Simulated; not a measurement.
**Band-structure calculation of Ga4N3**

Ga4N3 (F-43m, 7 atoms in the cell), computed with DFT PBE, scalar-relativistic, plane waves, PAW, spin-polarised.

The structure was made by a generator, so it may or may not be a known phase. Figures and captions count atoms from 1; the log counts them from 0 in places.

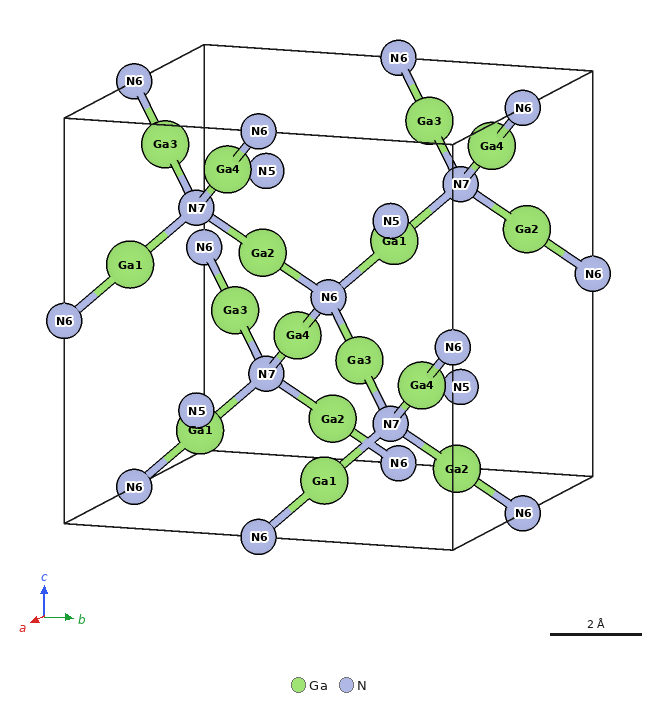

The input geometry (ball-and-stick view of the cell 4 times as large as that of the calculation, set on its symmetry axes, seen slightly off an axis; atoms are numbered from 1 in the order of the input). An atom can appear more than once, as a periodic image.

**Results in brief**

```tsv
quantity	value
outcome	converged
space group (tolerance 0.01 Å)	F-43m (216)
electrons treated	67
free energy	−16273.0844 eV
Fermi energy	3.405 eV
gap on the k-point mesh	none (metallic)
net moment of the cell	0.57 μB
integrated absolute moment	3.07 μB
pressure	0.01 GPa
largest force (length of the vector)	0.001 eV/Å
hardware	1 thread of Intel Xeon @ 2.70GHz, 189 GiB of memory available, shared host
wall time	3.6 min
peak memory	1 GiB
```

**Input file**
```yaml
crystal:
  lattice:
    - [0.0, 4.5749399, 4.5749399]
    - [4.5749399, 0.0, 4.5749399]
    - [4.5749399, 4.5749399, 0.0]
  atoms:
    - { symbol: Ga, position: [0.6245816173, 0.126255148, 0.6245816173] }
    - { symbol: Ga, position: [0.6245816173, 0.6245816173, 0.6245816173] }
    - { symbol: Ga, position: [0.126255148, 0.6245816173, 0.6245816173] }
    - { symbol: Ga, position: [0.6245816173, 0.6245816173, 0.126255148] }
    - { symbol: "N", position: [0.25, 0.25, 0.25], spin: 1.99 }
    - { symbol: "N", position: [0.5, 0.5, 0.5] }
    - { symbol: "N", position: [0.75, 0.75, 0.75] }
basis:
  ecutwfc: 420
kpoints:
  mp_grid: { grid: [8, 8, 8] }
  band_path:
    path:
      - [[0.0, 0.0, 0.0], [-0.5, -0.5, 0.0], [-0.375, -0.375, 0.25]]
      - [[-0.375, 0.0, 0.375], [0.0, 0.0, 0.0], [0.0, 0.0, 0.5], [-0.5, -0.25, 0.25], [-0.5, -0.5, 0.0]]
    npoints: 14
hamiltonian:
  xc: pbe
scf:
  occupations: { method: gaussian, width: 0.1 }
  n_extra_bands: 17
output:
  forces: true
  stress: true
  eigenvalues: true
  populations: true
  dos: { projected: true, de: 0.02, nscf_kmesh: { grid: [10, 10, 10] } }
  bader: true
  write_density: true
  write_potential: true
  elf: true
  volumetric_format: npy
magnetization:
  spin_polarized: true
checkpoint:
  read: start.run
  write: ck
  compress: false
  write_wavefunctions: false
  write_every: 100000
```

Run as:
```bash
dft run input.yaml --threads 1 --pin off --max-ram 2560MiB --backend cpu --events-out ev --progress --plain --runs-dir out
```

**What the program printed**
```
scf.n_extra_bands = 17 over 34 filled bands (N_el = 67.0): the run solves 51 bands
Engine: dft, x86_64-unknown-linux-gnu
Pseudopotentials: kind: paw
Pseudopotential: Ga, paw, valence charge 13, recommended cutoff 420 eV (normal), Ga.paw
Pseudopotential: N, paw, valence charge 5, recommended cutoff 420 eV (normal), N.paw
Functional definition: PBE
  parameter kappa = 0.804
  parameter beta = 0.06672455060314922
  exchange = pbe_x(kappa = kappa, mu = beta*pi^2/3)
  correlation = pbe_c(beta = beta)
Crystal: 7 atoms, lattice volume = 191.508 Å³
Basis set: ecut = 420 eV, 3719 PW (Γ), exchange–correlation on 90×90×90 points (8 copies of the dense FFT grid, shifted against one another)
Bands: 51, of which v1, the nominal top of the filled ones, is band 34 counted from 1 (33 counted from 0)
Symmetry: 24 space group operations
Space group: F-43m (ITA 216), of the structure as read, at distance tolerance 5.8e-5 Å
Magnetic group: BNS 216.74 (UNI 1576), of the structure as read, at distance tolerance 5.8e-5 Å
k-points: 29 of 512 (time reversal used)
Non-local potential: Ga, projectors of the file, l = 0: 2, l = 1: 2, l = 2: 3, l = 3: 1
Non-local potential: N, projectors of the file, l = 0: 2, l = 1: 2, l = 2: 1
PAW form: soft (Blöchl's): semilocal exchange-correlation on the pseudo side does not see the compensation charge
PAW one-centre angular grid: Ga, 590 points (default); XC on 64 Gauss nodes
PAW one-centre angular grid: N, 110 points (default); XC on 64 Gauss nodes
Initial density: read from a saved state, or passed on in memory by an earlier SCF of this step, an earlier step, the calling program or the single point that the run made first
Stability of the state it starts from, as read at its close in the collinear treatment: not read negative (Ritz values of 1 − χ₀K, real part plus size of imaginary part, from 0.41 to 0.68, by its mixing steps under the symmetry group of the SCF that read it); its run was given moments
Starting moments: Σ|m| = 1.99 μB on 1 of 7 sites; this step starts from the density that it was given
Initial wavefunctions: pseudopotential atomic-orbital guess
Functional: x = pbe(κ = 0.804, μ = 0.2195149727645171), c = pbe(β = 0.06672455060314922)
iter 1 solved again at ethr=1.41e-7 eV; its pass at ethr=3.10e-3 eV (dr2=9.46e-5 eV) is discarded
SCF iter   1: F=—  HF=-16273.084434 eV  |F-HF|=—  |Δ(HF+E_count)|=         —  Δρ=5.07e-8 (↑5.07e-8 ↓4.55e-8)  dr2=1.93e-11  dr2_m=5.15e-13  M=0.569 μB ∫|m|=3.080 μB  β_m=0.30  ethr=1.41e-7  ⟨swp⟩=4.3  Hψ=20788  notcnv=0  defer=2
eigensolver tolerance schedule: the retry pair's looser diagonalisation over-reported the residual by 4902111.12 of it (diagonalisation noise at an unbounded share of the residual, at the tolerance the schedule requests for it); recorded, not acted on — ethr = c·dr2/N_el stays at c = 1.0e-1
preconditioner: auto → none  [metal: Δε(μ)=0.016 eV  Ē_g=16.449 eV  σ=0.100 eV  W_gap=0.09  n_scr=50 (ndim 8)  ℏωp=22.0 eV  f_vac=0.187  D(μ)=5.96/eV (n_scr^D=50)]
SCF iter   2: F=-16273.084434 eV  HF=-16273.084434 eV  |F-HF|=1.69e-10  |Δ(HF+E_count)|=   3.57e-7  Δρ=1.56e-7 (↑7.60e-8 ↓1.56e-7)  dr2=1.89e-10  dr2_m=6.53e-12  M=0.569 μB ∫|m|=3.080 μB  ethr=1.00e-12  ⟨swp⟩=13.3  Hψ=16384  notcnv=0
SCF 1 converged in 2 iterations: F = -16273.084434 eV  dr2 = 1.89e-10
  greatest PAW one-centre occupation: 0.995 electrons in one spin orbital (limit 2), on the Ga atom at site 2 (counted from 0), in its partial waves of l = 2
NSCF: frozen V_eff on 86 k-points
NSCF: frozen V_eff on 47 k-points
SCF converged after 2 iterations
Magnetization: 0.5687 μB (33.7843 up, 33.2157 down)
Absolute magnetization: 3.0727 μB (∫|ρ↑−ρ↓|, with the PAW one-centre terms)
Spin contamination: 0.9712 ħ² per cell (⟨S²⟩ above its minimum at these occupations)
Per-site moments (μB) at R_I (Å): [(-0.028906773160465173, 0.8144303205799128), (-0.028906773160465124, 0.8144303205799133), (-0.028906773160465086, 0.8144303205799128), (-0.028906773160464975, 0.8144303205799128), (1.811675885057858, 1.5642788541994095), (-0.0034002910787037, 0.8144303205799128), (-0.023475489962620298, 0.8199005262722407)]
Free energy (F): -16273.084434 eV
Harris-Foulkes:  -16273.084434 eV  (|F-HF|=1.69e-10)
Internal energy: -16273.054655 eV  (E = F + TS)
E sigma→0 (E₀):  -16273.069544 eV
Entropy (-TS):   -0.029779 eV (-4.254 meV/atom)
Fermi energy:    3.404687 eV
--- Per-component energies (eV) ---
  E_band       = -598.873378
  E_kinetic    = 826.611239
  E_local      = -11737.607499  (includes V_loc(G=0)·N_el)
  E_nonlocal   = 1840.520314
  E_hartree    = 5305.869386
  E_xc         = -445.057409
  E_vxc        = -444.512699  (∫ρ·V_xc dr)
  E_paw        = -8332.036493  (= ΣΔE_a)
  E_vpaw       = -1695.622801  (= ΣTr[D̂ρ^β])
  E_aug_tail   = -0.000029  (compensation charges beyond the density's cutoff)
  E_ewald      = -3731.354164
  E_smearing   = -0.029779  (= −TS)
  E_closure    = -0.000000  (closes the sum)
  Σ components = -16273.084434   (vs F -16273.084434, Δ=0.00e0)
--- Forces (eV/Å), atoms counted from 1 ---
  atom   1  Ga    -0.00042630     0.00042630    -0.00042630
  atom   2  Ga     0.00042630     0.00042630     0.00042630
  atom   3  Ga     0.00042630    -0.00042630    -0.00042630
  atom   4  Ga    -0.00042630    -0.00042630     0.00042630
  atom   5  N     -0.00000000     0.00000000     0.00000000
  atom   6  N      0.00000000    -0.00000000     0.00000000
  atom   7  N     -0.00000000     0.00000000    -0.00000000
  max |Σ_I F_I| component: 7.81e-17 eV/Å
--- Stress (GPa, compression-positive) ---
        0.007241      -0.000000       0.000000
        0.000000       0.007241      -0.000000
        0.000000      -0.000000       0.007241
  P = ⅓ Tr σ = 0.0072 GPa (0.072 kbar)
--- Band table (eV; the first three rows and the last of 58) ---
  k-point 0 ↑: bands = ["-14.8967", "-12.9582", "-12.8267", "-12.8267", "-12.8267", "-12.7106", "-12.7106", "-12.7033", "-12.7033", "-12.7033", "-12.6670", "-12.6670", "-12.6670", "-12.6189", "-12.6189", "-12.5932", "-12.5932", "-12.5932", "-12.5207", "-12.5207", "-12.5207", "-11.0360", "-9.6296", "-3.9862", "-3.9862", "-3.9862", "-2.6358", "-2.6358", "-2.6358", "-0.2679", "1.5416", "1.5416", "1.5416", "3.6247", "3.6247", "4.4754", "4.4754", "4.4754", "5.0540", "5.0540", "5.0540", "8.0912", "8.8512", "8.8512", "8.8512", "9.3540", "9.7487", "9.7487", "9.7487", "12.4506", "12.4506"]
  k-point 1 ↑: bands = ["-14.8681", "-13.2161", "-12.8221", "-12.8221", "-12.7132", "-12.7092", "-12.7092", "-12.7029", "-12.7022", "-12.7022", "-12.6679", "-12.6679", "-12.6670", "-12.6193", "-12.6193", "-12.5940", "-12.5940", "-12.5262", "-12.5262", "-12.5207", "-12.4530", "-11.0541", "-9.6315", "-4.0142", "-4.0142", "-4.0139", "-2.6719", "-2.5950", "-2.5950", "-0.1341", "1.5259", "1.5259", "1.6026", "3.6810", "3.6810", "4.2796", "4.4861", "4.4861", "4.9017", "5.0727", "5.0727", "8.3204", "8.4405", "8.4405", "8.8640", "9.4122", "9.7212", "9.8662", "9.8662", "12.6052", "12.6052"]
  k-point 2 ↑: bands = ["-14.7889", "-13.5241", "-12.8104", "-12.8104", "-12.7056", "-12.7056", "-12.7037", "-12.6981", "-12.6981", "-12.6916", "-12.6708", "-12.6708", "-12.6670", "-12.6199", "-12.6199", "-12.5971", "-12.5971", "-12.5399", "-12.5399", "-12.5207", "-12.1769", "-11.1066", "-9.6360", "-4.0777", "-4.0758", "-4.0758", "-2.7502", "-2.5027", "-2.5027", "0.2036", "1.4933", "1.4933", "1.7654", "3.8207", "3.8267", "3.8267", "4.4886", "4.4886", "4.5677", "5.1558", "5.1558", "7.6431", "7.6431", "8.5905", "8.8956", "9.4372", "10.1639", "10.2198", "10.2198", "12.7384", "12.7384"]
  k-point 28 ↓: bands = ["-14.3573", "-14.3029", "-12.7762", "-12.7750", "-12.7357", "-12.7352", "-12.7263", "-12.7263", "-12.7208", "-12.7195", "-12.7101", "-12.7097", "-12.6840", "-12.6828", "-12.6512", "-12.6488", "-12.6002", "-12.5983", "-12.5767", "-12.5763", "-11.5327", "-11.5068", "-7.0013", "-4.5106", "-4.4738", "-3.7246", "-3.7127", "-2.1938", "-2.1868", "1.7511", "1.8272", "2.6519", "3.2093", "3.4329", "3.6362", "4.0128", "4.3431", "4.6494", "4.8363", "5.3878", "5.5759", "6.0137", "6.7235", "6.7905", "8.9189", "10.4164", "10.8369", "11.1148", "11.3646", "12.1482", "12.2085"]
--- Löwdin populations: 7 sites ---
  site symbol       q [e]    m [muB]
     0     Ga     12.4782    -0.3242
     1     Ga     12.4782    -0.3242
     2     Ga     12.4782    -0.3242
     3     Ga     12.4782    -0.3242
     4      N      5.4471     1.9100
     5      N      5.7005     0.0015
     6      N      5.7179    -0.0208
  spilling = 0.003312 (of n_electrons = 67.000000)
--- Bader charges: 7 sites ---
  site symbol  charge [e]  shift [e]    m [muB]
     0     Ga      0.8618     0.0039    -0.2669
     1     Ga      0.8618     0.0039    -0.2669
     2     Ga      0.8618     0.0039    -0.2669
     3     Ga      0.8618     0.0039    -0.2669
     4      N     -0.7418     0.0000     1.7871
     5      N     -1.3458     0.0079    -0.0619
     6      N     -1.3596     0.0075    -0.0889
  estimated error of the sums over rays = 3.7e-4 e
```

**File bader_charges.tsv**
```
# site	symbol	x_ang	y_ang	z_ang	partial_charge_e	electrons	volume_ang3	relative_density_drop	shared_charge_e	partial_wave_shift_e	spin_moment_mub
# quadrature_error_electrons = 3.7e-4
0	Ga	3.4350	5.7148	3.4350	0.86180	30.13820	28.03	-	0.86180	0.00387	-0.26690
1	Ga	5.7148	5.7148	5.7148	0.86177	30.13823	28.03	-	0.86177	0.00385	-0.26691
2	Ga	5.7148	3.4350	3.4350	0.86180	30.13820	28.03	-	0.86180	0.00387	-0.26691
3	Ga	3.4350	3.4350	5.7148	0.86181	30.13819	28.03	-	0.86181	0.00387	-0.26690
4	N	2.2875	2.2875	2.2875	-0.74177	7.74177	35.51	-	-0.74177	0.00000	1.78712
5	N	4.5749	4.5749	4.5749	-1.34584	8.34584	15.20	-	-1.34584	0.00794	-0.06191
6	N	6.8624	6.8624	6.8624	-1.35956	8.35956	16.63	-	-1.35956	0.00752	-0.08889
```

**File populations.tsv**
```
# site	symbol	l	j	q_up	q_dn
# orbitals = lowdin
# n_electrons = 67.000000
# spilling = 0.003312
0	Ga	0_4S	-	0.627466	0.649830
0	Ga	1_4P	-	0.457589	0.759388
0	Ga	2_3D	-	4.991938	4.991946
1	Ga	0_4S	-	0.627466	0.649830
1	Ga	1_4P	-	0.457589	0.759388
1	Ga	2_3D	-	4.991938	4.991946
2	Ga	0_4S	-	0.627466	0.649830
2	Ga	1_4P	-	0.457589	0.759388
2	Ga	2_3D	-	4.991938	4.991946
3	Ga	0_4S	-	0.627466	0.649830
3	Ga	1_4P	-	0.457589	0.759388
3	Ga	2_3D	-	4.991938	4.991946
4	N	0_2S	-	0.973019	0.967233
4	N	1_2P	-	2.705498	0.801304
5	N	0_2S	-	0.848454	0.848376
5	N	1_2P	-	2.002587	2.001133
6	N	0_2S	-	0.858694	0.859564
6	N	1_2P	-	1.989850	2.009755
```

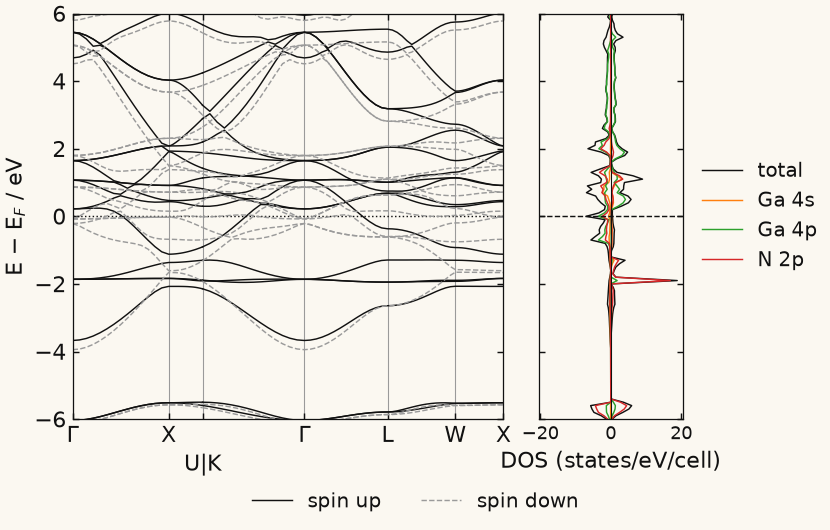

Band structure along Γ–X–U|K–Γ–L–W–X and density of states (projected on Löwdin-orthogonalised atomic shells), with energies from the Fermi level. Bands cross the Fermi level: a metal at this level of theory.

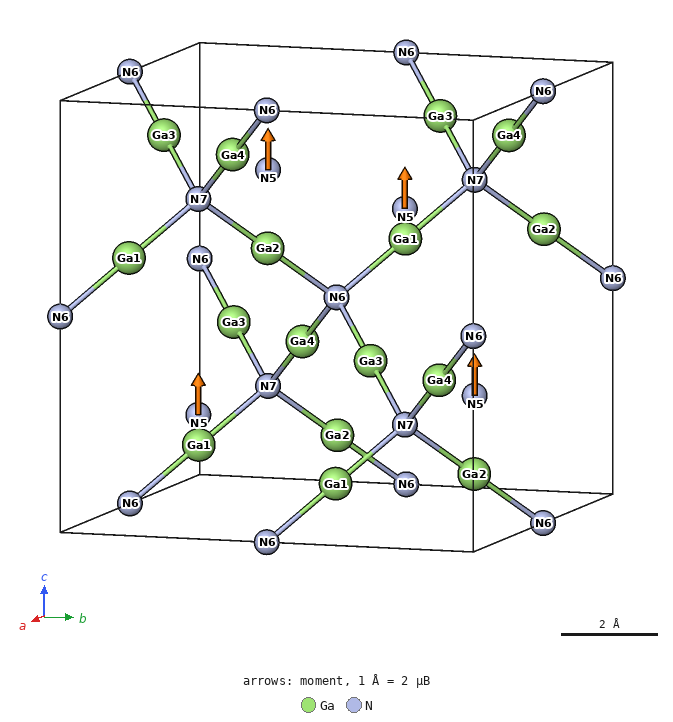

Magnetic moments of the sites as orange arrows (ball-and-stick view of the cell 4 times as large as that of the calculation, set on its symmetry axes, seen slightly off an axis; atoms are numbered from 1 in the order of the input); small moments hardly show. The run is collinear, so the axis drawn is arbitrary. Site moments: N5 (1.81 μB). They are counted near the atoms and needn't add up to the moment of the cell.

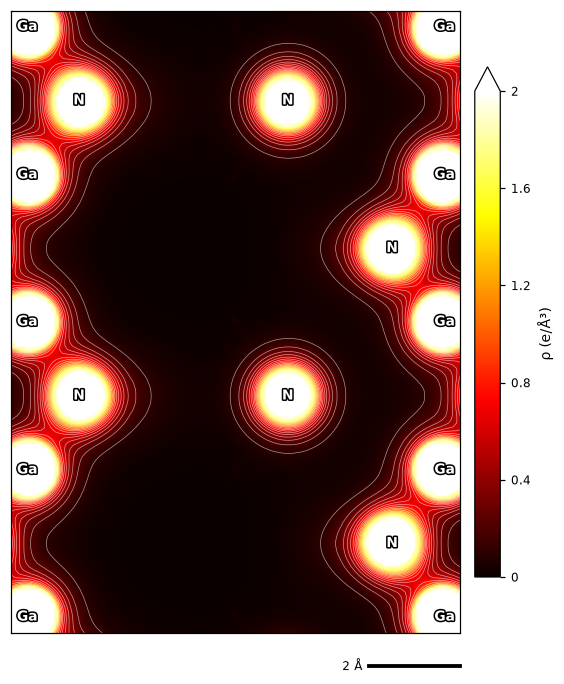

Valence electron density on the (101) plane of the conventional cell. The section cuts through Ga and N sites. Ga–N (1.97 Å): ρ is about 0.69 e/Å³ halfway. The density dies away to nearly zero in the voids. Core electrons are frozen (PAW), so the fields are smoothed inside the atomic spheres.

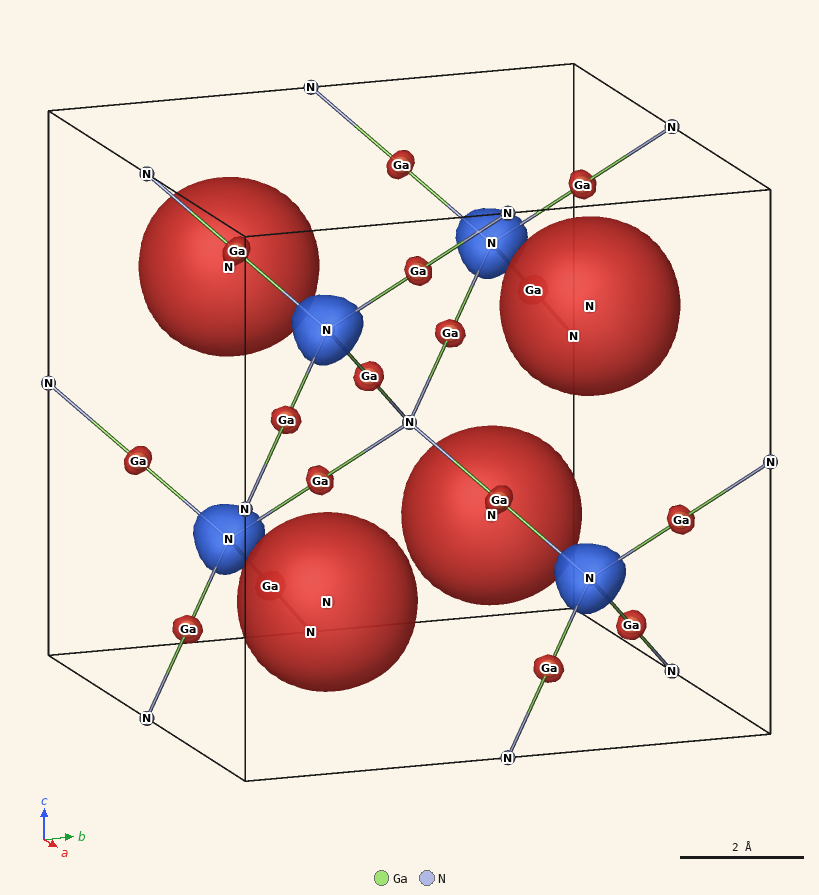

Isosurfaces of the magnetisation density (up minus down) at +0.01 (red) and −0.01 e/Å³ (blue), seen slightly off an axis. Sticks mark near contacts. The outline is the cell set on symmetry axes. The cell of the calculation (7 atoms) carries 0.6 μB net.
